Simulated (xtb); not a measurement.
# GFN1-xTB run of C2H7BrGa− (SMILES [CH3][GaH-]([CH3])[Br])

Aim: an optimisation with harmonic vibrations of C2H7BrGa−. 

The results are computed with xtb 6.7.1.

1 further run of the same task is left out (set aside as unsound or not needed).

## Step 1: Starting point

C2H7BrGa− has 11 atoms, charge -1, and is taken as a singlet. SMILES: `[CH3][GaH-]([CH3])[Br]`. The shape comes from GFN2-xTB, which is rough for such elements, and wasn't checked as a minimum. The run starts from this shape.

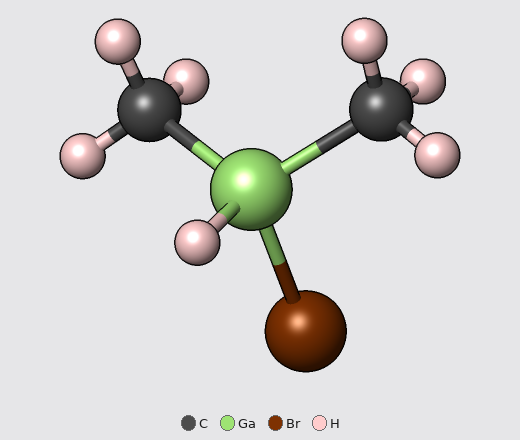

The structure, seen from a chosen angle (carbon dark grey, gallium green, bromine brown, hydrogen pink).

## Step 2: An optimisation with harmonic vibrations at GFN1-xTB

.CHRG reads:

```
-1
```

.UHF reads:

```
0
```

geom.xyz reads:

```xyz
11
C2H7BrGa
C     -1.048040     1.417940     0.065940
Ga    -0.469770    -0.532630    -0.095040
C      1.506050    -0.875000     0.283040
Br    -0.836710    -1.150930    -2.312860
H     -0.449570     2.074150    -0.584020
H     -0.930570     1.810070     1.084340
H     -2.097590     1.591580    -0.210200
H     -1.426690    -1.522010     0.695430
H      2.154840    -0.268800    -0.367270
H      1.788310    -0.624860     1.313650
H      1.809730    -1.919510     0.127000
```

Command:

```sh
$ xtb geom.xyz --ohess vtight --gfn 1 -P 1 > out.txt
```

Standard output:

```text
* xtb version 6.7.1
[...]
          :  # basis functions                  42          :
[...]
          :  # electrons                        26          :
[...]
          :  Hamiltonian                  GFN1-xTB          :
[...]
          :  net charge                         -1          :
          :  unpaired electrons                  0          :
[...]
   *** convergence criteria satisfied after 17 iterations ***
[...]
   *** GEOMETRY OPTIMIZATION CONVERGED AFTER 15 ITERATIONS ***
[...]
   *** convergence criteria satisfied after 3 iterations ***
[...]
         ::                     SUMMARY                     ::
         :::::::::::::::::::::::::::::::::::::::::::::::::::::
         :: total energy             -13.495842578956 Eh    ::
         :: gradient norm              0.000050304925 Eh/a0 ::
         :: HOMO-LUMO gap              6.246512860442 eV    ::
         ::.................................................::
         :: SCC energy               -13.603017343793 Eh    ::
         :: -> electrostatic           0.096776274173 Eh    ::
         :: repulsion energy           0.110718697062 Eh    ::
         :: dispersion energy         -0.003543932225 Eh    ::
         :: halogen bond corr.         0.000000000000 Eh    ::
         :: add. restraining           0.000000000000 Eh    ::
         :: total charge              -1.000000000000 e     ::
         :::::::::::::::::::::::::::::::::::::::::::::::::::::
[...]
        13        2.0000           -0.2199896              -5.9862 (HOMO)
        14                          0.0095655               0.2603 (LUMO)
[...]
     #   Z sym  total        # sym  WBO       # sym  WBO       # sym  WBO
 ---------------------------------------------------------------------------
     1   6 C    3.882 --     6 H    0.962     7 H    0.961     5 H    0.958
                             2 Ga   0.850
     2  31 Ga   3.938 --     4 Br   1.183     1 C    0.850     3 C    0.850
                             8 H    0.849
     3   6 C    3.882 --    10 H    0.962    11 H    0.961     9 H    0.958
                             2 Ga   0.850
     4  35 Br   1.301 --     2 Ga   1.183
     5   1 H    1.006 --     1 C    0.958
     6   1 H    1.007 --     1 C    0.962
     7   1 H    1.007 --     1 C    0.961
     8   1 H    0.980 --     2 Ga   0.849
     9   1 H    1.006 --     3 C    0.958
    10   1 H    1.007 --     3 C    0.962
[...]
 projected vibrational frequencies (cm⁻¹)
eigval :       -0.00    -0.00    -0.00     0.00     0.00     0.00
eigval :       83.07    90.22   122.29   131.33   145.21   284.35
eigval :      462.03   463.17   510.90   575.68   602.57   655.48
eigval :      682.79   710.89  1293.25  1301.64  1489.64  1490.56
eigval :     1493.66  1494.92  1710.99  2920.24  2920.50  2937.71
eigval :     2939.35  2947.02  2947.59
 reduced masses (amu)
   1: 28.68   2: 58.72   3: 68.49   4: 49.60   5: 56.08   6: 44.65   7:  1.41   8:  1.86
[...]
         ::                  THERMODYNAMIC                  ::
         :::::::::::::::::::::::::::::::::::::::::::::::::::::
         :: total free energy         -13.453932107306 Eh   ::
         ::.................................................::
         :: total energy              -13.495842578956 Eh   ::
         :: zero point energy           0.076106880532 Eh   ::
         :: G(RRHO) w/o ZPVE           -0.034196408882 Eh   ::
         :: G(RRHO) contrib.            0.041910471650 Eh   ::
         :::::::::::::::::::::::::::::::::::::::::::::::::::::
[...]
          | TOTAL ENERGY              -13.495842578956 Eh   |
          | TOTAL ENTHALPY            -13.410516503925 Eh   |
          | TOTAL FREE ENERGY         -13.453932107306 Eh   |
          | GRADIENT NORM               0.000050319390 Eh/α |
[...]
```

Standard error:

```text
normal termination of xtb
```

Run time: 1.6 s. Hardware: 1 thread of Intel Xeon Platinum 8259CL at 2.50GHz (Skylake/Cascade Lake), shared host.

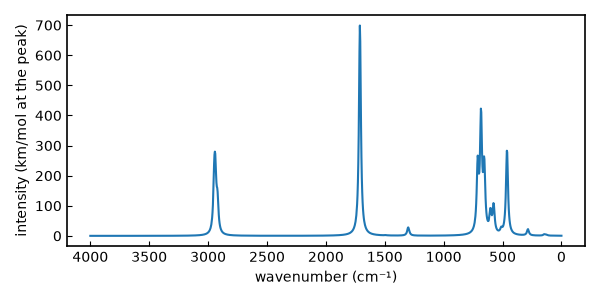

Harmonic infrared spectrum, unscaled, lines broadened by 10 cm⁻¹.

## Step 3: Outcome

At GFN1-xTB:

| quantity | value |
| --- | --- |
| total energy at the end | -13.49584 Eh |
| HOMO energy | -5.99 eV |
| LUMO energy | 0.26 eV |
| HOMO–LUMO gap | 6.25 eV |
| dispersion energy | -9.30 kJ/mol |
| lowest harmonic wavenumber | 83 cm⁻¹ |
| highest harmonic wavenumber | 2948 cm⁻¹ |
| zero-point energy | 199.8 kJ/mol |

In words: At the final geometry: Bond lengths: C1–Ga2 2.085 Å, Ga2–C3 2.085 Å, Ga2–Br4 2.421 Å, C1–H5 1.100 Å, C1–H6 1.099 Å, C1–H7 1.099 Å, Ga2–H8 1.593 Å, C3–H9 1.100 Å, C3–H10 1.099 Å, C3–H11 1.099 Å. Some angles: C1–Ga2–C3 110.4°, C1–Ga2–Br4 106.2°, C3–Ga2–Br4 106.1°, C1–Ga2–H8 113.1°, C3–Ga2–H8 113.0°, Br4–Ga2–H8 107.5°, Ga2–C1–H5 112.2°, Ga2–C1–H6 113.5°, Ga2–C1–H7 113.7°, Ga2–C3–H9 112.2°. All 27 modes are real, so the shape is a minimum at this level.
